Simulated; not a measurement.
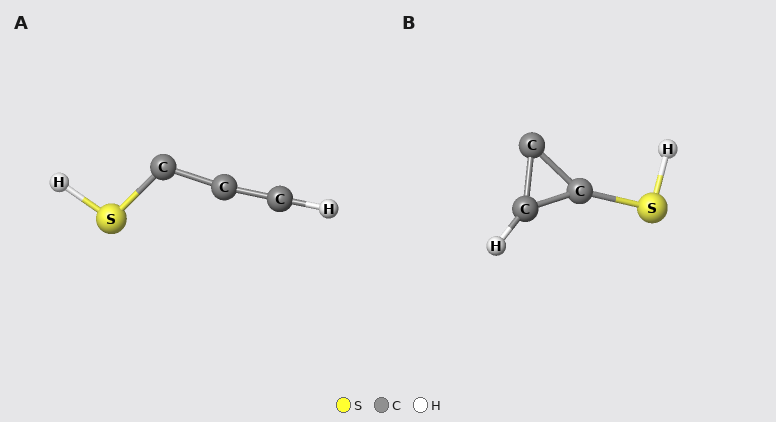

2 stationary structures of one formula. Geometries: PBE0-D4/def2-TZVP. Electronic energies: PBE0-D4/def2-TZVP, without zero-point energy. No frequency run is at hand to confirm each as a minimum.

Which is lowest in energy, and by how much?

B is lowest (Cs); A lies 0.458 eV above it (Cs).

Wall times with 6 atoms in the input: PBE0-D4/def2-TZVP relaxation, 18 s; PBE0-D4/def2-TZVP, 19 s. They ran on 2 threads of Arm Neoverse V1. This isn't a like-for-like benchmark. The hosts were shared, and the program was a development build.
